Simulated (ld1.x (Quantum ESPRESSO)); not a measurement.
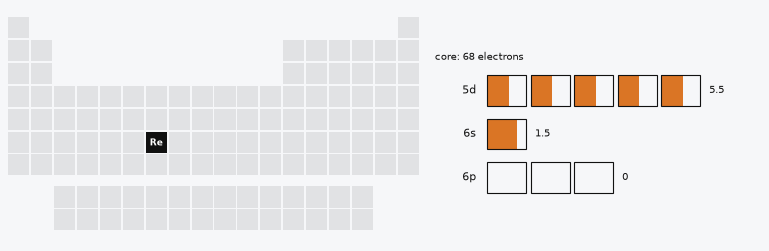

Left, the place of rhenium in the periodic table; right, the valence shells of the reference configuration: a box for each of the 2l + 1 orbitals, shaded by the share of the shell that is filled, with the electron count at the right.

**Run report: Re, pseudopotential generation (part 1 of 2)**

System: rhenium (Re, Z = 75), core [Xe] 4f14, reference valence 5d5.5 6s1.5 6p0, valence charge 7.
Method: TM semilocal potential, PBEsol, scalar-relativistic, made with ld1.x (Quantum ESPRESSO) 7.5.

**The input**
```
 &input
   title='Re', zed=75., rel=1, dft='PBESOL', iswitch=3,
   config='[Xe] 4f14 5d5.5 6s1.5 6p0',
   nld=3, rlderiv=3.95, eminld=-2.0, emaxld=5.0, deld=0.02
 /
 &inputp
   pseudotype=1, tm=.true., lloc=0,
   nlcc=.false.,
   file_pseudopw='Re.pp', file_wfcaegen='ae.wfc', file_wfcncgen='nc.wfc'
 /
3
6P  2  1   0.00   0.00  3.65  3.65  0.0
5D  3  2   5.50   0.00  2.06  2.06  0.0
6S  1  0   1.50   0.00  2.45  2.45  0.0
 &test
   configts(1)='5d5.5 6s1.5 6p0'
 /
```

**Input of the test run**
```
 &input
   title='Re', zed=75., rel=1, dft='PBESOL', iswitch=2,
   config='[Xe] 4f14 5d5.5 6s1.5 6p0'
 /
 &test
   file_pseudo='Re.pp', nconf=8,
   configts(1)='5d5.5 6s1.5 6p0',
   configts(2)='5d5 6s2 6p0',
   configts(3)='5d5 6s1 6p0',
   configts(4)='5d5 6s0 6p0',
   configts(5)='5d6 6s1 6p0',
   configts(6)='5d5 6s0 6p2',
   configts(7)='5d4 6s0 6p0',
   configts(8)='5d4 6s2 6p0'
 /
```

Hardware: 1 CPU thread, shared host.

Command:
```bash
ld1.x < Re.in > Re.out
```

**Log**
```
     Program LD1 v.7.5
     --------------------------- All-electron run ----------------------------

     Re
     scalar relativistic calculation

     atomic number is 75.00
     dft =PBESOL   lsd =0 sic =0 latt =0  beta=0.20 tr2=1.0E-14
     Exchange-correlation= PBESOL
                           (   1   4  10   8   0   0   0)
     mesh =1275 r(mesh) = 100.23444 a.u. xmin = -7.00 dx = 0.01250
     1 Ry =  13.60569312 eV, c = 137.03599908

     n l     nl                  e(Ry)          e(Ha)          e(eV)
     1 0     1S 1( 2.00)     -5265.4637     -2632.7318    -71640.2831
     2 0     2S 1( 2.00)      -912.8767      -456.4383    -12420.3202
     2 1     2P 1( 6.00)      -796.6646      -398.3323    -10839.1746
     3 0     3S 1( 2.00)      -211.2665      -105.6332     -2874.4269
     3 1     3P 1( 6.00)      -177.0069       -88.5035     -2408.3019
     4 0     4S 1( 2.00)       -43.9971       -21.9985      -598.6107
     4 1     4P 1( 6.00)       -32.7601       -16.3801      -445.7240
     3 2     3D 1(10.00)      -138.1737       -69.0868     -1879.9484
     5 0     5S 1( 2.00)        -6.1862        -3.0931       -84.1679
     5 1     5P 1( 6.00)        -3.3797        -1.6899       -45.9836
     4 2     4D 1(10.00)       -18.6695        -9.3347      -254.0110
     4 3     4F 1(14.00)        -3.0274        -1.5137       -41.1900
     5 2     5D 1( 5.50)        -0.3442        -0.1721        -4.6834
     6 0     6S 1( 1.50)        -0.4148        -0.2074        -5.6441
     6 1     6P 1( 0.00)        -0.0843        -0.0421        -1.1467

     final scf error:  8.7E-15 reached in  30 iterations

     Etot =  -33374.740675 Ry,  -16687.370337 Ha, -454086.479679 eV

     Ekin =   36886.486276 Ry,   18443.243138 Ha,  501866.212652 eV
     Encl =  -82639.513792 Ry,  -41319.756896 Ha,-1124367.864490 eV
     Eh   =   13029.459160 Ry,    6514.729580 Ha,  177274.822885 eV
     Exc  =    -651.172318 Ry,    -325.586159 Ha,   -8859.650727 eV

     normalization and overlap integrals

     s(1S/1S) =  1.000000  <r> =   0.0180  <r2> =    0.0004  r(max) =   0.0112
     s(2S/2S) =  1.000000  <r> =   0.0762  <r2> =    0.0069  r(max) =   0.0644
     s(2P/2P) =  1.000000  <r> =   0.0684  <r2> =    0.0057  r(max) =   0.0527
     s(3S/3S) =  1.000000  <r> =   0.1975  <r2> =    0.0446  r(max) =   0.1818
     s(3P/3P) =  1.000000  <r> =   0.1979  <r2> =    0.0454  r(max) =   0.1795
     s(4S/4S) =  1.000000  <r> =   0.4406  <r2> =    0.2192  r(max) =   0.4148
     s(4P/4P) =  1.000000  <r> =   0.4687  <r2> =    0.2499  r(max) =   0.4306
     s(3D/3D) =  1.000000  <r> =   0.1793  <r2> =    0.0377  r(max) =   0.1470
     s(5S/5S) =  1.000000  <r> =   1.0362  <r2> =    1.2066  r(max) =   0.9347
     s(5P/5P) =  1.000000  <r> =   1.2106  <r2> =    1.6629  r(max) =   1.0592
     s(4D/4D) =  1.000000  <r> =   0.5001  <r2> =    0.2897  r(max) =   0.4415
     s(4F/4F) =  1.000000  <r> =   0.5807  <r2> =    0.4199  r(max) =   0.4148
     s(5D/5D) =  1.000000  <r> =   1.9767  <r2> =    4.7935  r(max) =   1.4298
     s(6S/6S) =  1.000000  <r> =   3.1061  <r2> =   11.0510  r(max) =   2.5728
     s(6P/6P) =  1.000000  <r> =   4.8728  <r2> =   28.2492  r(max) =   3.6970

     ------------------------ End of All-electron run ------------------------

     --------------------- Generating NC pseudopotential ---------------------

      Generating local pot.: lloc=0, matching radius rcloc =   2.4500

      Wfc   6P  rcut= 3.606  Using Troullier-Martins method

      Wfc   5D  rcut= 2.080  Using Troullier-Martins method

     ------------------- End of pseudopotential generation -------------------

     --------------------------- All-electron run ----------------------------

     Re
     scalar relativistic calculation

     atomic number is 75.00
     dft =PBESOL   lsd =0 sic =0 latt =0  beta=0.20 tr2=1.0E-14
     Exchange-correlation= PBESOL
                           (   1   4  10   8   0   0   0)
     mesh =1275 r(mesh) = 100.23444 a.u. xmin = -7.00 dx = 0.01250
     1 Ry =  13.60569312 eV, c = 137.03599908

     n l     nl                  e(Ry)          e(Ha)          e(eV)
     1 0     1S 1( 2.00)     -5265.4637     -2632.7318    -71640.2831
     2 0     2S 1( 2.00)      -912.8767      -456.4383    -12420.3202
     2 1     2P 1( 6.00)      -796.6646      -398.3323    -10839.1746
     3 0     3S 1( 2.00)      -211.2665      -105.6332     -2874.4269
     3 1     3P 1( 6.00)      -177.0069       -88.5035     -2408.3019
     4 0     4S 1( 2.00)       -43.9971       -21.9985      -598.6107
     4 1     4P 1( 6.00)       -32.7601       -16.3801      -445.7240
     3 2     3D 1(10.00)      -138.1737       -69.0868     -1879.9484
     5 0     5S 1( 2.00)        -6.1862        -3.0931       -84.1679
     5 1     5P 1( 6.00)        -3.3797        -1.6899       -45.9836
     4 2     4D 1(10.00)       -18.6695        -9.3347      -254.0110
     4 3     4F 1(14.00)        -3.0274        -1.5137       -41.1900
     5 2     5D 1( 5.50)        -0.3442        -0.1721        -4.6834
     6 0     6S 1( 1.50)        -0.4148        -0.2074        -5.6441
     6 1     6P 1( 0.00)        -0.0843        -0.0421        -1.1467

     final scf error:  8.7E-15 reached in  30 iterations

     Etot =  -33374.740675 Ry,  -16687.370337 Ha, -454086.479679 eV

     Ekin =   36886.486276 Ry,   18443.243138 Ha,  501866.212652 eV
     Encl =  -82639.513792 Ry,  -41319.756896 Ha,-1124367.864490 eV
     Eh   =   13029.459160 Ry,    6514.729580 Ha,  177274.822885 eV
     Exc  =    -651.172318 Ry,    -325.586159 Ha,   -8859.650727 eV

     normalization and overlap integrals

     s(1S/1S) =  1.000000  <r> =   0.0180  <r2> =    0.0004  r(max) =   0.0112
     s(2S/2S) =  1.000000  <r> =   0.0762  <r2> =    0.0069  r(max) =   0.0644
     s(2P/2P) =  1.000000  <r> =   0.0684  <r2> =    0.0057  r(max) =   0.0527
     s(3S/3S) =  1.000000  <r> =   0.1975  <r2> =    0.0446  r(max) =   0.1818
     s(3P/3P) =  1.000000  <r> =   0.1979  <r2> =    0.0454  r(max) =   0.1795
     s(4S/4S) =  1.000000  <r> =   0.4406  <r2> =    0.2192  r(max) =   0.4148
     s(4P/4P) =  1.000000  <r> =   0.4687  <r2> =    0.2499  r(max) =   0.4306
     s(3D/3D) =  1.000000  <r> =   0.1793  <r2> =    0.0377  r(max) =   0.1470
     s(5S/5S) =  1.000000  <r> =   1.0362  <r2> =    1.2066  r(max) =   0.9347
     s(5P/5P) =  1.000000  <r> =   1.2106  <r2> =    1.6629  r(max) =   1.0592
     s(4D/4D) =  1.000000  <r> =   0.5001  <r2> =    0.2897  r(max) =   0.4415
     s(4F/4F) =  1.000000  <r> =   0.5807  <r2> =    0.4199  r(max) =   0.4148
     s(5D/5D) =  1.000000  <r> =   1.9767  <r2> =    4.7935  r(max) =   1.4298
     s(6S/6S) =  1.000000  <r> =   3.1061  <r2> =   11.0510  r(max) =   2.5728
     s(6P/6P) =  1.000000  <r> =   4.8728  <r2> =   28.2492  r(max) =   3.6970

     ------------------------ End of All-electron run ------------------------

     Computing logarithmic derivative in   3.96015
     Message from routine run_pseudo:
     Warning: convergence not achieved
     Computing logarithmic derivative in   3.96015
     Computing the partial wave expansion
       no projector for channel:   0
     R is outside the sphere for l=    1 j= 0.00
     R is outside the sphere for l=    2 j= 0.00

     ---------------------- Testing the pseudopotential ----------------------

     Re
     scalar relativistic calculation

     atomic number is 75.00   valence charge is  7.00
     dft =PBESOL   lsd =0 sic =0 latt =0  beta=0.20 tr2=1.0E-14
     mesh =1275 r(mesh) = 100.23444 xmin = -7.00 dx = 0.01250

     n l     nl             e AE (Ry)        e PS (Ry)    De AE-PS (Ry)
     3 2     5D   1( 5.50)       -0.34423       -0.34423        0.00000
     1 0     6S   1( 1.50)       -0.41484       -0.41484        0.00000
     2 1     6P   1( 0.00)       -0.08428       -0.08429        0.00000

     eps = 4.9E-11  iter =201

     Etot =  -33374.740675 Ry,  -16687.370337 Ha, -454086.479679 eV
     Etotps =   -21.381812 Ry,     -10.690906 Ha,    -290.914377 eV

     Ekin =      19.176942 Ry,       9.588471 Ha,     260.915592 eV
     Encl =     -35.986409 Ry,     -17.993204 Ha,    -489.620033 eV
     Ehrt =      20.214031 Ry,      10.107016 Ha,     275.025907 eV
     Ecxc =      -4.458211 Ry,      -2.229105 Ha,     -60.657047 eV
     Epseu=     -20.328167 Ry,     -10.164083 Ha,    -276.578796 eV

     ---------------------- End of pseudopotential test ----------------------
```

**Output of the test run (extracts)**
```
     ---------------------- Testing the pseudopotential ----------------------

     Re
     scalar relativistic calculation

     atomic number is 75.00   valence charge is  7.00
     dft =PBESOL   lsd =0 sic =0 latt =0  beta=0.20 tr2=1.0E-14
     mesh =1275 r(mesh) = 100.23444 xmin = -7.00 dx = 0.01250

     n l     nl             e AE (Ry)        e PS (Ry)    De AE-PS (Ry)
     3 2     5D   1( 5.50)       -0.34423       -0.34423        0.00000
     1 0     6S   1( 1.50)       -0.41484       -0.41484        0.00000
     2 1     6P   1( 0.00)       -0.08428       -0.08429        0.00000

     eps = 2.0E-09  iter =201

     Etot =  -33374.740675 Ry,  -16687.370337 Ha, -454086.479679 eV
     Etotps =   -21.381812 Ry,     -10.690906 Ha,    -290.914377 eV

     Ekin =      19.176942 Ry,       9.588471 Ha,     260.915592 eV
     Encl =     -35.986409 Ry,     -17.993204 Ha,    -489.620033 eV
     Ehrt =      20.214031 Ry,      10.107016 Ha,     275.025907 eV
     Ecxc =      -4.458211 Ry,      -2.229105 Ha,     -60.657047 eV
     Epseu=     -20.328167 Ry,     -10.164083 Ha,    -276.578796 eV

     ---------------------- End of pseudopotential test ----------------------

     ---------------------- Testing the pseudopotential ----------------------

     Re
     scalar relativistic calculation

     atomic number is 75.00   valence charge is  7.00
     dft =PBESOL   lsd =0 sic =0 latt =0  beta=0.20 tr2=1.0E-14
     mesh =1275 r(mesh) = 100.23444 xmin = -7.00 dx = 0.01250

     n l     nl             e AE (Ry)        e PS (Ry)    De AE-PS (Ry)
     3 2     5D   1( 5.00)       -0.39678       -0.39797        0.00120
     1 0     6S   1( 2.00)       -0.43955       -0.43883       -0.00071
     2 1     6P   1( 0.00)       -0.09452       -0.09376       -0.00076

     eps = 1.3E-09  iter =201

     Etot =  -33374.768986 Ry,  -16687.384493 Ha, -454086.864870 eV
     Etotps =   -21.409810 Ry,     -10.704905 Ha,    -291.295309 eV
     dEtot_ae =      -0.028311 Ry
     dEtot_ps =      -0.027998 Ry,   Delta E=      -0.000313 Ry

     Ekin =      18.200829 Ry,       9.100414 Ha,     247.634892 eV
     Encl =     -35.902379 Ry,     -17.951189 Ha,    -488.476749 eV
     Ehrt =      19.867336 Ry,       9.933668 Ha,     270.308871 eV
     Ecxc =      -4.382442 Ry,      -2.191221 Ha,     -59.626161 eV
     Epseu=     -19.193154 Ry,      -9.596577 Ha,    -261.136161 eV

     ---------------------- End of pseudopotential test ----------------------

     ---------------------- Testing the pseudopotential ----------------------

     Re
     scalar relativistic calculation

     atomic number is 75.00   valence charge is  7.00
     dft =PBESOL   lsd =0 sic =0 latt =0  beta=0.20 tr2=1.0E-14
     mesh =1275 r(mesh) = 100.23444 xmin = -7.00 dx = 0.01250

     n l     nl             e AE (Ry)        e PS (Ry)    De AE-PS (Ry)
     3 2     5D   1( 5.00)       -0.95461       -0.95494        0.00032
     1 0     6S   1( 1.00)       -0.93554       -0.93526       -0.00027
     2 1     6P   1( 0.00)       -0.50957       -0.50941       -0.00016

     eps = 9.0E-11  iter =201

     Etot =  -33374.086003 Ry,  -16687.043002 Ha, -454077.572420 eV
     Etotps =   -20.727033 Ry,     -10.363517 Ha,    -282.005655 eV
     dEtot_ae =       0.654671 Ry
     dEtot_ps =       0.654779 Ry,   Delta E=      -0.000108 Ry

     Ekin =      18.766005 Ry,       9.383002 Ha,     255.324500 eV
     Encl =     -31.580534 Ry,     -15.790267 Ha,    -429.675049 eV
     Ehrt =      16.213622 Ry,       8.106811 Ha,     220.597566 eV
     Ecxc =      -3.972645 Ry,      -1.986323 Ha,     -54.050591 eV
     Epseu=     -20.153481 Ry,     -10.076741 Ha,    -274.202080 eV

     ---------------------- End of pseudopotential test ----------------------

     ---------------------- Testing the pseudopotential ----------------------

     Re
     scalar relativistic calculation

     atomic number is 75.00   valence charge is  7.00
     dft =PBESOL   lsd =0 sic =0 latt =0  beta=0.20 tr2=1.0E-14
     mesh =1275 r(mesh) = 100.23444 xmin = -7.00 dx = 0.01250

     n l     nl             e AE (Ry)        e PS (Ry)    De AE-PS (Ry)
     3 2     5D   1( 5.00)       -1.57624       -1.57450       -0.00174
     1 0     6S   1( 0.00)       -1.47335       -1.47087       -0.00248
     2 1     6P   1( 0.00)       -0.97572       -0.97524       -0.00048

     eps = 6.2E-15  iter = 12

     Etot =  -33372.884760 Ry,  -16686.442380 Ha, -454061.228673 eV
     Etotps =   -19.526273 Ry,      -9.763137 Ha,    -265.668480 eV
     dEtot_ae =       1.855915 Ry
     dEtot_ps =       1.855539 Ry,   Delta E=       0.000376 Ry

     Ekin =      19.357917 Ry,       9.678959 Ha,     263.377883 eV
     Encl =     -26.747892 Ry,     -13.373946 Ha,    -363.923615 eV
     Ehrt =      12.714109 Ry,       6.357054 Ha,     172.984264 eV
     Ecxc =      -3.542225 Ry,      -1.771113 Ha,     -48.194430 eV
     Epseu=     -21.308182 Ry,     -10.654091 Ha,    -289.912582 eV

     ---------------------- End of pseudopotential test ----------------------
```

(Continued in part 2.) Outcome of the run: generated.

The run behind this took 3.5 s on one thread (processor not recorded).
